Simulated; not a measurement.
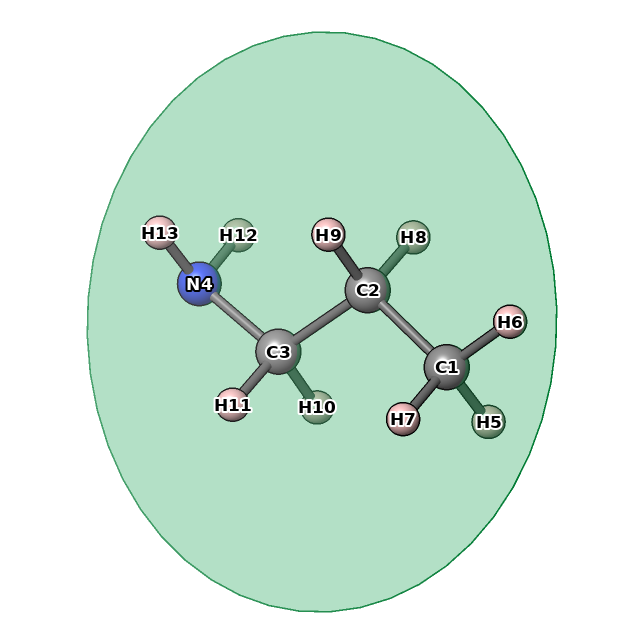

A disc through the centre of mass is drawn in. Atoms fade into the background with distance from the viewer. The computed structure is the end point of a PBE0-D4/def2-TZVP optimisation.

Is the plane of the disc a mirror plane of the structure?

Answer. Yes. The reflection leaves C1, C2, C3, N4, H6 in place and moves H5 ↔ H7; H8 ↔ H9; H10 ↔ H11; H12 ↔ H13. The point group is Cs.

Cost: the PBE0-D4/def2-TZVP relaxation behind this (13 atoms in its input) took 13 s (wall time) on 4 threads of Arm Neoverse V2. The host was shared, so the time is rough. The program was a development build.
